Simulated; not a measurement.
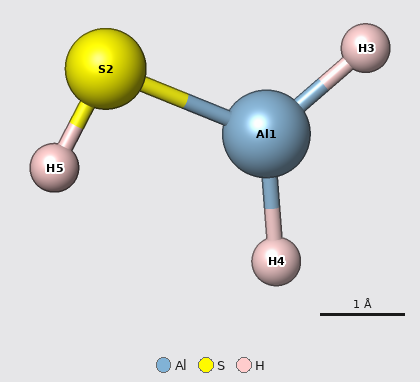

Figure 1. The input geometry (ball-and-stick view, seen at a tilt; atoms are numbered from 1 in the order of the input). Sticks mark near contacts. Bond lengths as drawn: Al–H 1.58 Å, Al–S 2.18 Å and H–S 1.34 Å.

Run report: AlH3S, molecular dynamics

System: AlH3S, SMILES [AlH2][SH].
Method: B3LYP5/6-311G**, RKS.

The geometry comes from this level: PBE0-D4/def2-TZVP. Figures and captions count atoms from 1; the log counts them from 0 in places.

### The input
```yaml
crystal:
  periodic: [false, false, false]
  atoms:
    - symbol: Al
      position_ang: [-0.616100, -0.064200, -0.181700]
    - symbol: S
      position_ang: [1.129100, -0.343100, 1.096600]
    - symbol: H
      position_ang: [-1.981700, -0.650100, 0.351100]
    - symbol: H
      position_ang: [-0.441100, 0.696000, -1.556400]
    - symbol: H
      position_ang: [1.959700, 0.287800, 0.249000]
basis:
  gaussian:
    orbitals: 6-311G_st__st_.json
magnetization:
  spin_polarized: false
hamiltonian:
  xc: {name: B3LYP5}
md:
  timestep: 1 fs
  n_steps: 30
  ensemble: nve_milne
  temperature: 300
  initial_velocities: maxwell_boltzmann
  seed: 950
```

Hardware: 1 thread of Arm Neoverse V1, 24 GiB of memory available, shared host.

Launched with:
```bash
dft run run.yaml --threads 1 --pin off --max-ram 2610MiB --events-out events.jsonl --progress --plain --runs-dir runs
```

### Output
```
Functional definition: B3LYP5
  name "B3LYP5"
  parameter a0 = 0.2
  parameter ax = 0.72
  parameter ac = 0.81
  exchange = (1 - a0 - ax)*slater_x + ax*b88_x + a0*exact_x
  correlation = (1 - ac)*vwn5_c + ac*lyp_c
633 factors; their error is unknown
mean field evaluation 1: about -17479.0595 eV, gradient 2.0e1 eV
mean field evaluation 2: about -17479.0512 eV, gradient 2.2e1 eV
mean field evaluation 4: about -17480.2298 eV, gradient 5.2e-1 eV
mean field evaluation 8: about -17480.2378 eV, gradient 9.4e-3 eV
mean field -17480.23780919 eV, -642.3868909571 hartree, gradient 2.4e-5 eV, S^2 0.000000; 0 other end points of the search recorded, 0 dependent functions left out
the calculation of the forces begins
reference -17480.23805111 eV, -642.3868998473 hartree; 16, 16 occupied and 56, 56 virtual orbitals, 633 factors
md step     0: t =     0.00 fs  T =   300.0 K  F+E_penalty+E_count = -17480.23780919 eV  E_kin = 0.116334 eV  conserved = -17480.12147519 eV  (25 SCF iters)
these checks for a lower state are left out or cut short: starts, cluster_reference, orbital_swaps, neighbouring_geometries, increment
633 factors; their error is unknown
mean field evaluation 16: about -17480.2309 eV, gradient 9.3e-2 eV
mean field -17480.23088629 eV, -642.3866365452 hartree, gradient 1.7e-5 eV, S^2 0.000000; 0 other end points of the search recorded, 0 dependent functions left out
the calculation of the forces begins
reference -17480.23112806 eV, -642.3866454302 hartree; 16, 16 occupied and 56, 56 virtual orbitals, 633 factors
md step     1: t =     1.00 fs  T =   282.3 K  F+E_penalty+E_count = -17480.23088629 eV  E_kin = 0.109463 eV  conserved = -17480.12142325 eV  (27 SCF iters)
[... from here on the SCF iterations and repeated set-up lines of each step are left out, up to the last step ...]
md step     2: t =     2.00 fs  T =   239.2 K  F+E_penalty+E_count = -17480.21424463 eV  E_kin = 0.092750 eV  conserved = -17480.12149479 eV  (27 SCF iters)
md step     3: t =     3.00 fs  T =   188.8 K  F+E_penalty+E_count = -17480.19481710 eV  E_kin = 0.073214 eV  conserved = -17480.12160270 eV  (26 SCF iters)
md step     4: t =     4.00 fs  T =   152.7 K  F+E_penalty+E_count = -17480.18078210 eV  E_kin = 0.059229 eV  conserved = -17480.12155290 eV  (27 SCF iters)
md step     5: t =     5.00 fs  T =   142.0 K  F+E_penalty+E_count = -17480.17661115 eV  E_kin = 0.055063 eV  conserved = -17480.12154834 eV  (28 SCF iters)
md step     6: t =     6.00 fs  T =   151.4 K  F+E_penalty+E_count = -17480.18019730 eV  E_kin = 0.058697 eV  conserved = -17480.12150013 eV  (28 SCF iters)
md step     7: t =     7.00 fs  T =   162.0 K  F+E_penalty+E_count = -17480.18439179 eV  E_kin = 0.062812 eV  conserved = -17480.12158028 eV  (28 SCF iters)
md step     8: t =     8.00 fs  T =   156.6 K  F+E_penalty+E_count = -17480.18228989 eV  E_kin = 0.060719 eV  conserved = -17480.12157119 eV  (28 SCF iters)
md step     9: t =     9.00 fs  T =   129.8 K  F+E_penalty+E_count = -17480.17178744 eV  E_kin = 0.050330 eV  conserved = -17480.12145744 eV  (28 SCF iters)
md step    10: t =    10.00 fs  T =    90.8 K  F+E_penalty+E_count = -17480.15678709 eV  E_kin = 0.035214 eV  conserved = -17480.12157292 eV  (28 SCF iters)
md step    11: t =    11.00 fs  T =    57.3 K  F+E_penalty+E_count = -17480.14377458 eV  E_kin = 0.022203 eV  conserved = -17480.12157184 eV  (28 SCF iters)
md step    12: t =    12.00 fs  T =    40.5 K  F+E_penalty+E_count = -17480.13725351 eV  E_kin = 0.015714 eV  conserved = -17480.12153952 eV  (29 SCF iters)
md step    13: t =    13.00 fs  T =    42.4 K  F+E_penalty+E_count = -17480.13797139 eV  E_kin = 0.016457 eV  conserved = -17480.12151418 eV  (28 SCF iters)
md step    14: t =    14.00 fs  T =    57.9 K  F+E_penalty+E_count = -17480.14399998 eV  E_kin = 0.022471 eV  conserved = -17480.12152909 eV  (29 SCF iters)
md step    15: t =    15.00 fs  T =    80.8 K  F+E_penalty+E_count = -17480.15293833 eV  E_kin = 0.031348 eV  conserved = -17480.12158994 eV  (29 SCF iters)
md step    16: t =    16.00 fs  T =   106.0 K  F+E_penalty+E_count = -17480.16261302 eV  E_kin = 0.041120 eV  conserved = -17480.12149273 eV  (28 SCF iters)
md step    17: t =    17.00 fs  T =   127.3 K  F+E_penalty+E_count = -17480.17089184 eV  E_kin = 0.049381 eV  conserved = -17480.12151112 eV  (28 SCF iters)
md step    18: t =    18.00 fs  T =   139.9 K  F+E_penalty+E_count = -17480.17584252 eV  E_kin = 0.054263 eV  conserved = -17480.12157972 eV  (26 SCF iters)
md step    19: t =    19.00 fs  T =   141.8 K  F+E_penalty+E_count = -17480.17652097 eV  E_kin = 0.054990 eV  conserved = -17480.12153125 eV  (28 SCF iters)
md step    20: t =    20.00 fs  T =   135.8 K  F+E_penalty+E_count = -17480.17417555 eV  E_kin = 0.052654 eV  conserved = -17480.12152153 eV  (29 SCF iters)
md step    21: t =    21.00 fs  T =   131.0 K  F+E_penalty+E_count = -17480.17233839 eV  E_kin = 0.050797 eV  conserved = -17480.12154188 eV  (27 SCF iters)
md step    22: t =    22.00 fs  T =   138.3 K  F+E_penalty+E_count = -17480.17519405 eV  E_kin = 0.053617 eV  conserved = -17480.12157726 eV  (28 SCF iters)
md step    23: t =    23.00 fs  T =   162.5 K  F+E_penalty+E_count = -17480.18455626 eV  E_kin = 0.063003 eV  conserved = -17480.12155376 eV  (27 SCF iters)
md step    24: t =    24.00 fs  T =   195.8 K  F+E_penalty+E_count = -17480.19743178 eV  E_kin = 0.075919 eV  conserved = -17480.12151327 eV  (28 SCF iters)
md step    25: t =    25.00 fs  T =   220.6 K  F+E_penalty+E_count = -17480.20710986 eV  E_kin = 0.085559 eV  conserved = -17480.12155116 eV  (27 SCF iters)
md step    26: t =    26.00 fs  T =   222.3 K  F+E_penalty+E_count = -17480.20774938 eV  E_kin = 0.086198 eV  conserved = -17480.12155174 eV  (28 SCF iters)
md step    27: t =    27.00 fs  T =   199.2 K  F+E_penalty+E_count = -17480.19874799 eV  E_kin = 0.077244 eV  conserved = -17480.12150444 eV  (28 SCF iters)
md step    28: t =    28.00 fs  T =   164.3 K  F+E_penalty+E_count = -17480.18525910 eV  E_kin = 0.063714 eV  conserved = -17480.12154463 eV  (28 SCF iters)
md step    29: t =    29.00 fs  T =   137.4 K  F+E_penalty+E_count = -17480.17483576 eV  E_kin = 0.053288 eV  conserved = -17480.12154795 eV  (28 SCF iters)
these checks for a lower state are left out or cut short: starts, cluster_reference, orbital_swaps, neighbouring_geometries, increment
633 factors; their error is unknown
mean field -17480.17277781 eV, -642.3845010980 hartree, gradient 1.7e-5 eV, S^2 0.000000; 0 other end points of the search recorded, 0 dependent functions left out
the calculation of the forces begins
reference -17480.17301793 eV, -642.3845099220 hartree; 16, 16 occupied and 56, 56 virtual orbitals, 633 factors
633 factors; their error is unknown
mean field -17480.17277781 eV, -642.3845010980 hartree, gradient 1.7e-5 eV, S^2 0.000000; 1 other end points of the search recorded, 0 dependent functions left out
the calculation of the forces begins
reference -17480.17301793 eV, -642.3845099220 hartree; 16, 16 occupied and 56, 56 virtual orbitals, 633 factors
md step    30: t =    30.00 fs  T =   132.2 K  F+E_penalty+E_count = -17480.17277781 eV  E_kin = 0.051247 eV  conserved = -17480.12153046 eV  (25 SCF iters)
```

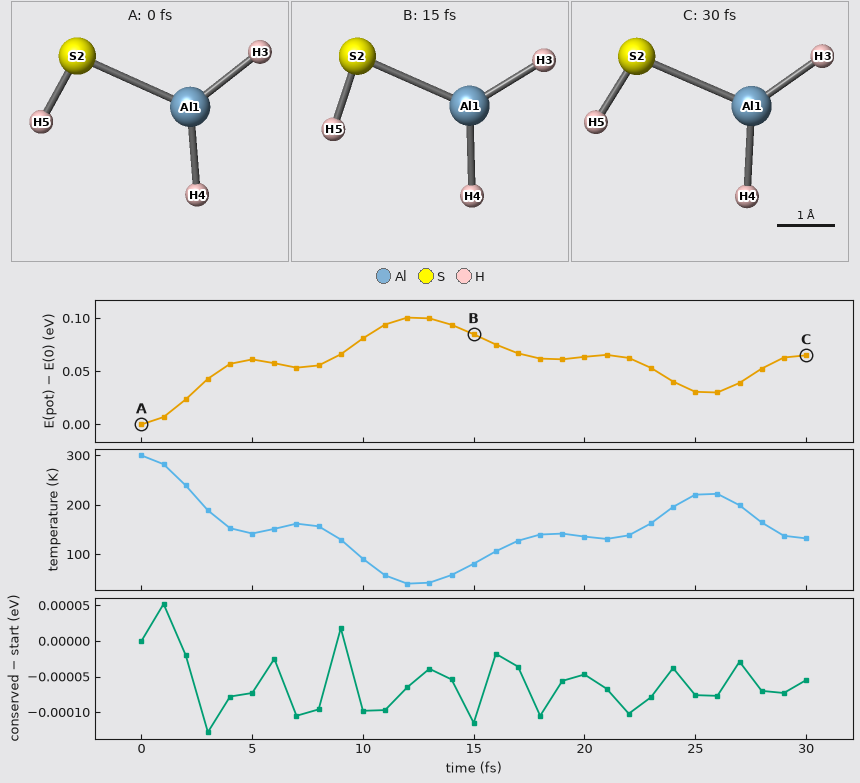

Figure 2. Frames of the molecular dynamics (ball-and-stick, seen at a tilt) above the curves, on which the letters mark them. The trajectory kept here has 31 frames over 30 fs. The temperature starts at 300 K, ranges from 41 to 300 K and averages 152 K over the second half. The potential energy ends 0.065 eV above its first value. The conserved quantity stays within 0.00018 eV. After an unweighted best fit of the last frame on the first, the root-mean-square displacement is 0.07 Å.

```
Total energy: -17480.17301793 eV, -642.3845099220 hartree
Atom 0 at    -0.638073    -0.070299    -0.180033 Å, force     0.991255     0.619969    -0.805323 eV/Å
Atom 1 at     1.140004    -0.342176     1.095201 Å, force     0.267677     0.144110    -0.013235 eV/Å
Atom 2 at    -2.015373    -0.584223     0.285440 Å, force    -0.380756    -0.174866     0.146611 eV/Å
Atom 3 at    -0.241523     0.699362    -1.563567 Å, force    -0.402986    -0.303023     0.477696 eV/Å
Atom 4 at     2.035138     0.352417     0.321703 Å, force    -0.475191    -0.286190     0.194251 eV/Å
Dipole moment:    -0.136945     0.094190    -0.213844 e Å
```

### Trajectory as extended XYZ (Å, eV, eV/Å), 18 of the 31 frames kept, from step=0 to step=30
```
5
Properties=species:S:1:pos:R:3:forces:R:3 step=0 time_fs=0.0 energy=-17480.23781 temperature=300.0
Al   -0.6161   -0.0642   -0.1817   -0.2721   0.0085  -0.1331
S     1.1291   -0.3431    1.0966    0.0768  -0.0794   0.1843
H    -1.9817   -0.6501    0.3511    0.0351   0.0148  -0.0131
H    -0.4411    0.6960   -1.5564    0.0114  -0.0140   0.0317
H     1.9597    0.2878    0.2490    0.1488   0.0700  -0.0698
5
Properties=species:S:1:pos:R:3:forces:R:3 step=2 time_fs=2.0 energy=-17480.21424 temperature=239.2
Al   -0.6111   -0.0643   -0.1801   -0.7348  -0.3341   0.3484
S     1.1272   -0.3437    1.0962    0.4432   0.1977  -0.1724
H    -2.0146   -0.6388    0.3337    0.2993   0.0962  -0.0731
H    -0.4412    0.6767   -1.5246    0.1005   0.2425  -0.4235
H     1.9212    0.3167    0.2017   -0.1082  -0.2023   0.3206
5
Properties=species:S:1:pos:R:3:forces:R:3 step=4 time_fs=4.0 energy=-17480.18078 temperature=152.7
Al   -0.6072   -0.0648   -0.1779   -1.0090  -0.4908   0.5564
S     1.1258   -0.3441    1.0957    0.5952   0.3317  -0.3400
H    -2.0362   -0.6239    0.3137    0.4173   0.1152  -0.0772
H    -0.4375    0.6666   -1.5088    0.1578   0.3749  -0.6573
H     1.8791    0.3381    0.1664   -0.1613  -0.3310   0.5180
5
Properties=species:S:1:pos:R:3:forces:R:3 step=5 time_fs=5.0 energy=-17480.17661 temperature=142.0
Al   -0.6058   -0.0653   -0.1766   -1.0530  -0.4597   0.4882
S     1.1253   -0.3441    1.0953    0.5703   0.3136  -0.3094
H    -2.0413   -0.6148    0.3026    0.4086   0.0992  -0.0579
H    -0.4335    0.6666   -1.5098    0.1653   0.3563  -0.6205
H     1.8557    0.3444    0.1558   -0.0912  -0.3094   0.4996
5
Properties=species:S:1:pos:R:3:forces:R:3 step=7 time_fs=7.0 energy=-17480.18439 temperature=162.0
Al   -0.6040   -0.0668   -0.1734   -0.9550  -0.2063   0.0548
S     1.1249   -0.3439    1.0942    0.3605   0.1167  -0.0314
H    -2.0403   -0.5942    0.2790    0.2578   0.0226   0.0158
H    -0.4208    0.6761   -1.5281    0.1386   0.1712  -0.2788
H     1.8077    0.3488    0.1478    0.1981  -0.1042   0.2395
5
Properties=species:S:1:pos:R:3:forces:R:3 step=9 time_fs=9.0 energy=-17480.17179 temperature=129.8
Al   -0.6036   -0.0686   -0.1702   -0.6743   0.1497  -0.5136
S     1.1250   -0.3436    1.0931    0.0994  -0.1564   0.3470
H    -2.0299   -0.5728    0.2561   -0.0213  -0.0909   0.1159
H    -0.4030    0.6919   -1.5568    0.0799  -0.0781   0.1772
H     1.7674    0.3495    0.1486    0.5164   0.1756  -0.1264
5
Properties=species:S:1:pos:R:3:forces:R:3 step=11 time_fs=11.0 energy=-17480.14378 temperature=57.3
Al   -0.6042   -0.0702   -0.1677   -0.3630   0.4307  -0.9336
S     1.1251   -0.3435    1.0924    0.0385  -0.2314   0.4537
H    -2.0203   -0.5548    0.2375   -0.2950  -0.1928   0.2021
H    -0.3820    0.7050   -1.5791    0.0178  -0.2562   0.4977
H     1.7461    0.3562    0.1455    0.6017   0.2497  -0.2199
5
Properties=species:S:1:pos:R:3:forces:R:3 step=12 time_fs=12.0 energy=-17480.13725 temperature=40.5
Al   -0.6047   -0.0708   -0.1669   -0.2571   0.5070  -1.0400
S     1.1252   -0.3435    1.0922    0.1124  -0.1524   0.3503
H    -2.0191   -0.5484    0.2310   -0.3728  -0.2209   0.2252
H    -0.3712    0.7083   -1.5839   -0.0087  -0.2998   0.5726
H     1.7440    0.3631    0.1409    0.5261   0.1661  -0.1080
5
Properties=species:S:1:pos:R:3:forces:R:3 step=14 time_fs=14.0 energy=-17480.14400 temperature=57.9
Al   -0.6059   -0.0714   -0.1665   -0.2310   0.4996  -1.0126
S     1.1256   -0.3437    1.0922    0.3557   0.1201  -0.0040
H    -2.0274   -0.5418    0.2243   -0.3357  -0.2100   0.2148
H    -0.3499    0.7062   -1.5769   -0.0434  -0.2865   0.5355
H     1.7535    0.3802    0.1304    0.2544  -0.1233   0.2663
5
Properties=species:S:1:pos:R:3:forces:R:3 step=16 time_fs=16.0 energy=-17480.16261 temperature=106.0
Al   -0.6075   -0.0713   -0.1675   -0.4282   0.2962  -0.6854
S     1.1264   -0.3437    1.0921    0.5190   0.3060  -0.2349
H    -2.0477   -0.5431    0.2257   -0.0843  -0.1263   0.1423
H    -0.3302    0.6935   -1.5502   -0.0426  -0.1441   0.2612
H     1.7730    0.3928    0.1297    0.0361  -0.3318   0.5167
5
Properties=species:S:1:pos:R:3:forces:R:3 step=18 time_fs=18.0 energy=-17480.17584 temperature=139.9
Al   -0.6098   -0.0709   -0.1694   -0.6911  -0.0167  -0.1674
S     1.1277   -0.3434    1.0918    0.4685   0.2561  -0.1569
H    -2.0712   -0.5491    0.2324    0.2151  -0.0240   0.0510
H    -0.3120    0.6757   -1.5141   -0.0038   0.0903  -0.1785
H     1.7945    0.3935    0.1477    0.0114  -0.3057   0.4518
5
Properties=species:S:1:pos:R:3:forces:R:3 step=19 time_fs=19.0 energy=-17480.17652 temperature=141.8
Al   -0.6112   -0.0706   -0.1705   -0.7875  -0.1664   0.0919
S     1.1286   -0.3431    1.0916    0.3583   0.1430  -0.0080
H    -2.0806   -0.5527    0.2368    0.3313   0.0178   0.0118
H    -0.3030    0.6674   -1.4975    0.0211   0.2100  -0.4017
H     1.8054    0.3894    0.1635    0.0768  -0.2044   0.3061
5
Properties=species:S:1:pos:R:3:forces:R:3 step=21 time_fs=21.0 energy=-17480.17234 temperature=131.0
Al   -0.6150   -0.0703   -0.1725   -0.8090  -0.3303   0.4091
S     1.1307   -0.3424    1.0912    0.0404  -0.1661   0.3819
H    -2.0892   -0.5591    0.2455    0.4385   0.0630  -0.0363
H    -0.2843    0.6578   -1.4774    0.0390   0.3517  -0.6704
H     1.8305    0.3766    0.2018    0.2911   0.0816  -0.0843
5
Properties=species:S:1:pos:R:3:forces:R:3 step=23 time_fs=23.0 energy=-17480.18456 temperature=162.5
Al   -0.6199   -0.0704   -0.1740   -0.5332  -0.2191   0.2962
S     1.1329   -0.3420    1.0912   -0.1747  -0.3432   0.5925
H    -2.0816   -0.5633    0.2530    0.3554   0.0472  -0.0328
H    -0.2645    0.6610   -1.4816   -0.0345   0.2787  -0.5521
H     1.8663    0.3665    0.2375    0.3870   0.2364  -0.3037
5
Properties=species:S:1:pos:R:3:forces:R:3 step=25 time_fs=25.0 energy=-17480.20711 temperature=220.6
Al   -0.6256   -0.0708   -0.1751   -0.0121   0.0986  -0.1352
S     1.1348   -0.3419    1.0919   -0.0752  -0.2137   0.4291
H    -2.0609   -0.5659    0.2595    0.1079  -0.0248   0.0214
H    -0.2462    0.6743   -1.5061   -0.1813   0.0523  -0.1571
H     1.9159    0.3644    0.2629    0.1607   0.0876  -0.1581
5
Properties=species:S:1:pos:R:3:forces:R:3 step=26 time_fs=26.0 energy=-17480.20775 temperature=222.3
Al   -0.6285   -0.0710   -0.1757    0.2825   0.2747  -0.3737
S     1.1358   -0.3420    1.0925    0.0570  -0.0812   0.2697
H    -2.0484   -0.5674    0.2628   -0.0479  -0.0731   0.0606
H    -0.2393    0.6823   -1.5216   -0.2570  -0.0681   0.0548
H     1.9436    0.3650    0.2728   -0.0346  -0.0523  -0.0114
5
Properties=species:S:1:pos:R:3:forces:R:3 step=28 time_fs=28.0 energy=-17480.18526 temperature=164.3
Al   -0.6338   -0.0710   -0.1774    0.7838   0.5480  -0.7304
S     1.1377   -0.3421    1.0938    0.2841   0.1345   0.0121
H    -2.0262   -0.5729    0.2717   -0.3167  -0.1587   0.1325
H    -0.2335    0.6953   -1.5494   -0.3690  -0.2472   0.3733
H     1.9963    0.3637    0.2936   -0.3822  -0.2766   0.2125
5
Properties=species:S:1:pos:R:3:forces:R:3 step=30 time_fs=30.0 energy=-17480.17278 temperature=132.2
Al   -0.6381   -0.0703   -0.1800    0.9913   0.6200  -0.8053
S     1.1400   -0.3422    1.0952    0.2677   0.1441  -0.0132
H    -2.0154   -0.5842    0.2854   -0.3808  -0.1749   0.1466
H    -0.2415    0.6994   -1.5636   -0.4030  -0.3030   0.4777
H     2.0351    0.3524    0.3217   -0.4752  -0.2862   0.1943
```

### Results in brief

- outcome: finished
- mean temperature over the second half: 152 K
- trajectory: 30 steps, 30 fs
- ensemble: nve_milne
- temperature in the input: 300 K
- time step: 1 fs
- potential energy (last step): −642.384510 hartree
- basis functions (last step): 72
- largest force (last step): 1.420 eV/Å
- SCF solution under orbital rotations (last step): stable
- dipole moment (last step): 1.30 D
- wall time: 52 s
- peak memory: 0.11 GiB

So short a trajectory is not equilibrated.
